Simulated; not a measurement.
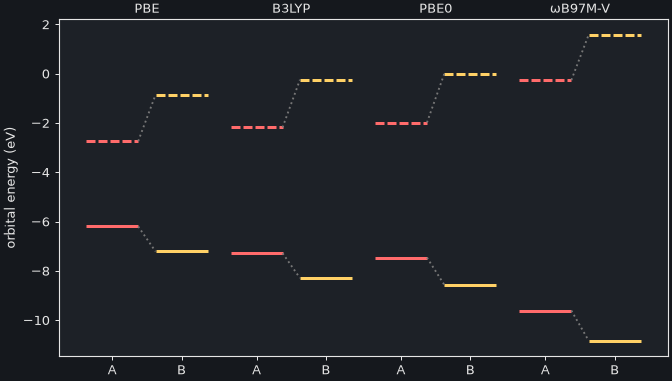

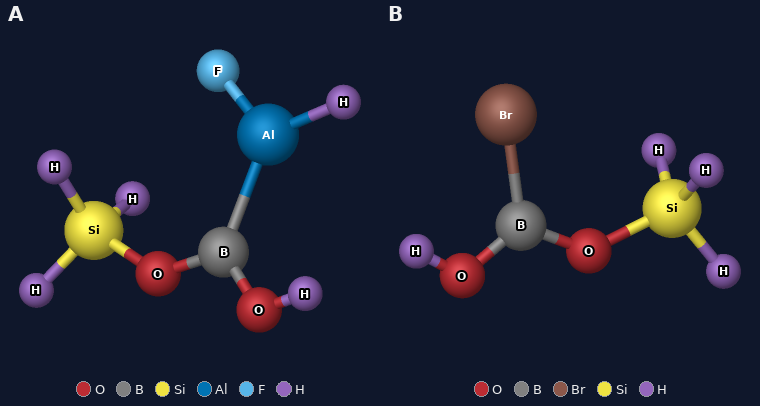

One change: A, AlBSiH₅O₂F (SMILES O[B](O[SiH3])[AlH][F]), becomes B, BSiH₄O₂Br (SMILES OB(Br)O[SiH3]). AlHF (bound through Al) on B is replaced by Br. HOMO (solid) and LUMO (dashed) computed in def2-TZVPP at PBE0-D4/def2-TZVP geometries, both minima by their frequencies, gas phase. Empty levels above zero depend strongly on the basis.

Question: What does the change do to HOMO and LUMO?

Answer: PBE: the HOMO falls by 1.01 eV, the LUMO rises by 1.88 eV, and the separation goes from 3.46 to 6.35 eV. B3LYP: the HOMO falls by 1.01 eV, the LUMO rises by 1.93 eV, and the separation goes from 5.10 to 8.04 eV. PBE0: the HOMO falls by 1.11 eV, the LUMO rises by 1.98 eV, and the separation goes from 5.48 to 8.56 eV. ωB97M-V: the HOMO falls by 1.22 eV, the LUMO rises by 1.84 eV, and the separation goes from 9.35 to 12.41 eV.

Question: Do the functionals agree on the effect?

Answer: They agree on the direction for both levels; the HOMO shift lies between −1.22 and −1.01 eV and the LUMO shift between 1.84 and 1.98 eV, while the separations themselves differ by up to 6.1 eV between functionals.

Caveats: one conformer of each flexible molecule.
